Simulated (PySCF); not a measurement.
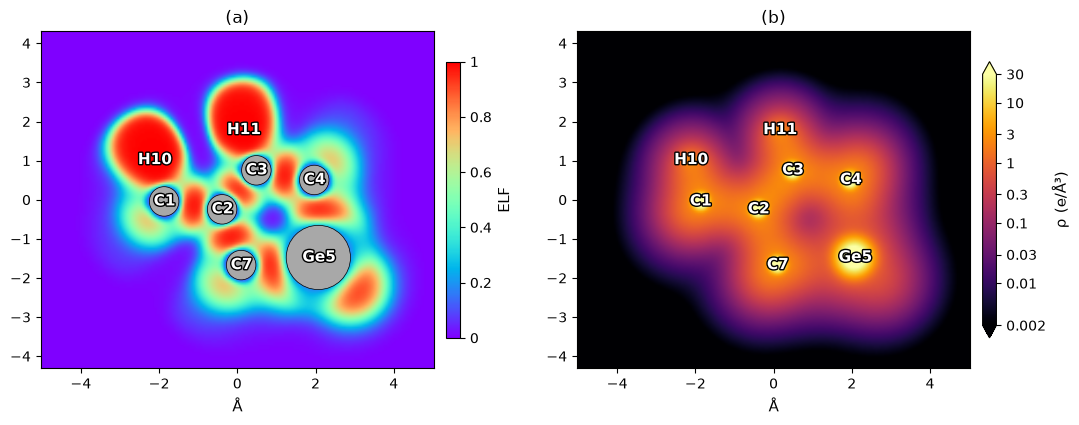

The picture shows: C$_{5}$H$_{9}$ClGe. (a) ELF; (b) electron density on the plane of atoms C2, C3 and C4. Grey discs cover the atomic cores in the ELF map.

Geometry: GFN2-xTB.

The calculation used PySCF 2.14.0, CAM-B3LYP/def2-SVPD, SCF density, gas phase.

```xyz
16

C     2.0784    0.0986   -0.9037
C     0.6781    0.0032   -0.3848
C    -0.1300   -1.0183   -0.6400
C    -1.5257   -1.0777   -0.0936
Ge   -1.5849    0.5130    1.1094
Cl   -1.5369   -0.0322    3.1539
C     0.1957    1.1464    0.4696
H     2.7859    0.1454   -0.0759
H     2.2021    1.0055   -1.4955
H     2.3238   -0.7601   -1.5237
H     0.1984   -1.8481   -1.2511
H    -2.2557   -1.0175   -0.9018
H    -1.6974   -2.0227    0.4236
H    -2.7651    1.4700    0.9518
H     0.9023    1.3461    1.2763
H     0.1236    2.0572   -0.1260
```

### What do the fields say about this system?

- The section cuts through C, Ge and H sites.
- C–C (1.33 Å): ρ at the midpoint is about 2.3 e/Å³; the ELF peaks at about 0.95 between the atoms (a short, multiple covalent bond).
- C–Ge (2.00 Å): ρ is about 0.84 e/Å³ halfway; the ELF peaks at about 0.95 in the valence shell of C, 0.7 Å from its nucleus, and is about 0.75 at the midpoint.
- C–H (1.08 Å): ρ at the midpoint is about 2 e/Å³; the ELF climbs to about 1 towards the hydrogen, as it does in any bond to H (a covalent bond by its length).
- C–C (1.50 Å): ρ at the midpoint is about 1.7 e/Å³; the ELF peaks at about 0.95 between the atoms (localised, covalent bonding).

Time and hardware: the TDDFT CAM-B3LYP/def2-SVPD run behind this (16 atoms in its input) took 91 s of wall time on one thread of Arm Neoverse V1, with a peak memory of 1.1 GiB. The host was shared with other jobs.
